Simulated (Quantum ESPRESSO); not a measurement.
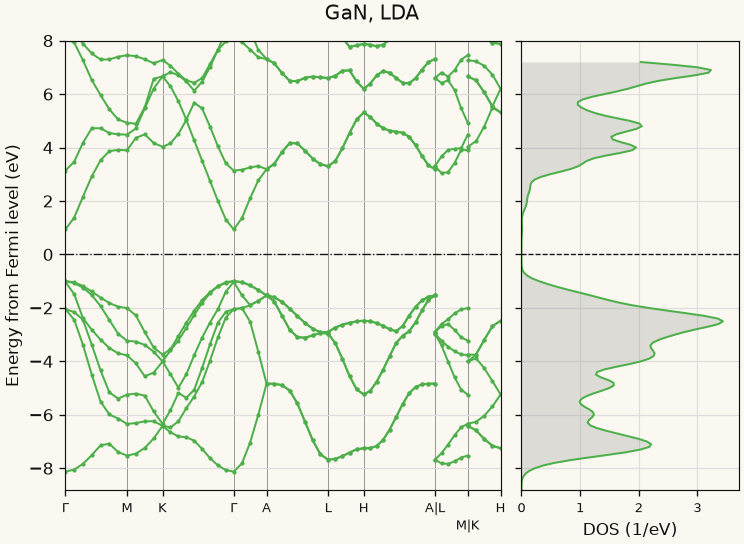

Band structure and density of states. Energies are counted from the Fermi level. The DOS curve is built from the levels of the k mesh with Gaussians 0.55 eV wide, which also blur the band edges; ripples of that width can come from the mesh.

**Which Bravais lattice do the labels of the path belong to?**

A hexagonal (primitive) lattice: the path Γ–M–K–Γ–A–L–H–A|L–M|K–H runs through the special points of its Brillouin zone.

System: wurtzite GaN, space group P6_3mc (No. 186), 4 atoms in the cell.

Space group P6_3mc (No. 186). a = 3.189 Å, b = 3.189 Å, c = 5.185 Å, α = 90.00°, β = 90.00°, γ = 120.00°
```tsv
atom	site	symmetry	x	y	z
Ga	2b	3m.	0.3333	0.6667	0.0000
N	2b	3m.	0.3333	0.6667	0.3770
```

Level of theory: LDA, GBRV 1.5 LDA, no spin polarisation, no spin-orbit coupling, 8×8×5 k mesh, 762 eV cutoff; code Quantum ESPRESSO 7.5.

**Read off the fundamental gap and say whether it is direct.**

The material is gapped. The gap along this path is 1.93 eV and direct: both edges lie at Γ.

**Where is the tallest peak of the filled states in the window?**

Within the window shown, the tallest peak of the filled states lies 1.5 eV under the valence-band top, at about 3.4 states per eV and cell.

LDA, GGA and most meta-GGA functionals understate gaps. The cell is at −5 GPa in this functional.

Time and hardware: the LDA band structure behind this (4 atoms in its input) took 1.7 min on one thread of AMD EPYC 7R43 (Zen 3). The host was shared with other jobs, which can slow a run.
